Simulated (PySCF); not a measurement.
# One shape, several levels: doublet C2H3NO+

Aim: a comparison of 6 runs (U-r2SCAN/def2-SVPD, U-revPBE/def2-SVPD, UB3LYP/def2-SVPD, UBHLYP/def2-SVPD, UPBE/def2-SVPD, USVWN5/def2-SVPD) of doublet C2H3NO+. The job is set up through a Python script.

The calculation is run with PySCF 2.14.0.

1 further run of the same task is left out (set aside as unsound or not needed).

## 1. The system as given

C2H3NO+: 7 atoms, total charge +1, spin state doublet. As SMILES of the parent species, `C=CN=O`. The shape is that of a PBE0-D4/def2-TZVP optimisation. That shape belongs to the parent species and isn't relaxed for this state.

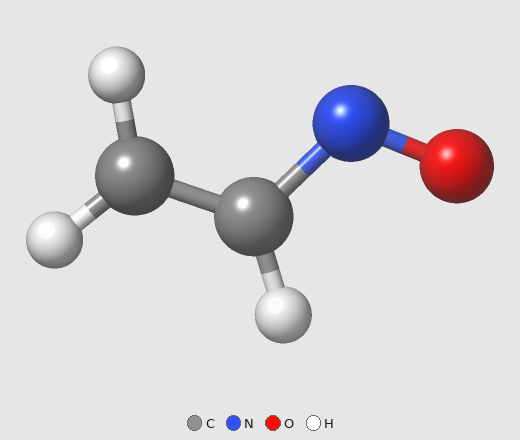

Viewed from a chosen angle; carbon grey, nitrogen blue, oxygen red, hydrogen white.

## 2. A single-point energy at U-r2SCAN/def2-SVPD (run 1)

calc.py

```python
from pyscf import gto, dft

mol = gto.Mole()
mol.atom = [
    ('C', (0.081850, 0.997050, -0.386810)),
    ('C', (-0.095350, -0.104120, 0.334780)),
    ('N', (0.136670, -1.344100, -0.316900)),
    ('O', (-0.039770, -2.304690, 0.387270)),
    ('H', (-0.071800, 1.985550, 0.026660)),
    ('H', (0.389990, 0.909370, -1.422820)),
    ('H', (-0.401600, -0.139060, 1.377820)),
]
mol.verbose = 3
mol.max_memory = 1860
mol.spin = 1
mol.charge = 1
mol.basis = 'def2-svpd'
mol.build()

mf = dft.UKS(mol, xc='r2scan')
mf.conv_tol = 1e-10
mf.grids.level = 5
mf.kernel()
if not mf.converged:
    mf = mf.newton().run(mf.mo_coeff, mf.mo_occ)

etot = mf.e_tot
print('E = %.10f Eh' % etot)
```

Command:

```bash
$ OMP_NUM_THREADS=1 python calc.py
```

Standard output:

```text
WARN: HOMO -0.255100564569069 >= LUMO -0.25510056456907

converged SCF energy = -207.288537656552  <S^2> = 0.77371825  2S+1 = 2.0235793
E = -207.2885376566 Eh
```

Run time: 1.7 min. Hardware: 1 thread of Arm Neoverse V2, shared host; peak memory 0.62 GiB.

## 3. The energy at U-revPBE/def2-SVPD (run 2)

input.py

```python
from pyscf import gto, dft

mol = gto.M(
    atom='''
C      0.154674     1.884151    -0.730965
C     -0.180185    -0.196758     0.632643
N      0.258269    -2.539981    -0.598854
O     -0.075154    -4.355233     0.731834
H     -0.135682     3.752146     0.050380
H      0.736974     1.718460    -2.688740
H     -0.758914    -0.262785     2.603702
''',
    unit='bohr',
    basis='def2-svpd',
    spin=1,
    charge=1,
    max_memory=1860,
    verbose=4,
)

mf = dft.UKS(mol)
mf.xc = 'revpbe'
mf.grids.level = 5
mf.conv_tol = 1e-10
mf.kernel()
if not mf.converged:
    mf = mf.newton().run(mf.mo_coeff, mf.mo_occ)

e_tot = mf.e_tot
print('Final energy', e_tot)
```

Command:

```bash
$ OMP_NUM_THREADS=1 python input.py
```

Standard output:

```text
PySCF version 2.14.0

[... 58 lines left out ...]
WARN: HOMO -0.245848151664859 >= LUMO -0.24584815166486
[... 58 lines left out ...]
converged SCF energy = -207.365580237161  <S^2> = 0.75823891  2S+1 = 2.008222
Final energy -207.36558023716063
```

Run time: 37 s. Hardware: 1 thread of Arm Neoverse V2, shared host; peak memory 0.57 GiB.

## 4. The energy at UB3LYP/def2-SVPD (run 3)

job.py

```python
from pyscf import gto, dft

mol = gto.Mole()
mol.atom = '''
C    0.081850   0.997050  -0.386810
C   -0.095350  -0.104120   0.334780
N    0.136670  -1.344100  -0.316900
O   -0.039770  -2.304690   0.387270
H   -0.071800   1.985550   0.026660
H    0.389990   0.909370  -1.422820
H   -0.401600  -0.139060   1.377820
'''
mol.spin = 1
mol.basis = 'def2-svpd'
mol.charge = 1
mol.max_memory = 1860
mol.verbose = 3
mol.build()

myscf = dft.UKS(mol)
myscf.xc = 'b3lyp'
myscf.grids.level = 5
myscf.conv_tol = 1e-10
myscf.kernel()
if not myscf.converged:
    myscf = myscf.newton().run(myscf.mo_coeff, myscf.mo_occ)

e_final = myscf.e_tot
print('Final energy', e_final)
```

Command:

```bash
$ OMP_NUM_THREADS=1 python job.py
```

Standard output:

```text
WARN: HOMO -0.253390693546273 >= LUMO -0.253390693546274

converged SCF energy = -207.402245003282  <S^2> = 0.76742445  2S+1 = 2.0173492
Final energy -207.40224500328242
```

Run time: 45 s. Hardware: 1 thread of Arm Neoverse V2, shared host; peak memory 0.57 GiB.

Runs 4 to 5 aren't shown in full; the table further down has their settings and results.

## 5. A single-point energy at USVWN5/def2-SVPD (run 6)

run.py

```python
from pyscf import gto, dft

system = gto.M(
    atom='''
C        0.081850       0.997050      -0.386810
C       -0.095350      -0.104120       0.334780
N        0.136670      -1.344100      -0.316900
O       -0.039770      -2.304690       0.387270
H       -0.071800       1.985550       0.026660
H        0.389990       0.909370      -1.422820
H       -0.401600      -0.139060       1.377820
''',
    charge=1,
    max_memory=1860,
    basis='def2-svpd',
    spin=1,
    verbose=4,
)

ks = dft.UKS(system, xc='svwn')
ks.conv_tol = 1e-10
ks.grids.level = 5
ks.kernel()
if not ks.converged:
    ks = ks.newton().run(ks.mo_coeff, ks.mo_occ)

energy = ks.e_tot
print('E(%s) = %.9f' % ('SVWN5', energy))
```

Command:

```bash
$ OMP_NUM_THREADS=1 python run.py
```

Standard output:

```text
PySCF version 2.14.0

[... 111 lines left out ...]
converged SCF energy = -205.713067357595  <S^2> = 0.7579958  2S+1 = 2.0079799
E(SVWN5) = -205.713067358
```

Wall time 25 s (1 thread of Arm Neoverse V2, shared host); peak memory 0.37 GiB.

## 6. The series

```tsv
run	level	energy (Eh)	HOMO energy (eV)	LUMO energy (eV)	⟨S²⟩	wall time
1	U-r2SCAN/def2-SVPD	-207.288538	-15.00	-12.43	0.774	1.7 min
2	U-revPBE/def2-SVPD	-207.365580	-14.41	-12.67	0.758	37 s
3	UB3LYP/def2-SVPD	-207.402245	-15.76	-11.80	0.767	45 s
4	UBHLYP/def2-SVPD	-207.269823	-16.90	-9.87	0.818	53 s
5	UPBE/def2-SVPD	-207.177827	-14.46	-12.77	0.758	38 s
6	USVWN5/def2-SVPD	-205.713067	-14.49	-13.12	0.758	25 s
```

## 7. What came out

```
                                 quantity          value
                      run 6: total energy  -205.71307 Eh
run 6: HOMO energy (highest over α and β)      -14.49 eV
 run 6: LUMO energy (lowest over α and β)      -13.12 eV
                              run 6: ⟨S²⟩          0.758
```

What this shows: Totals of different functionals can't be ranked against each other. All runs together took 5 min, the longest 1.7 min.
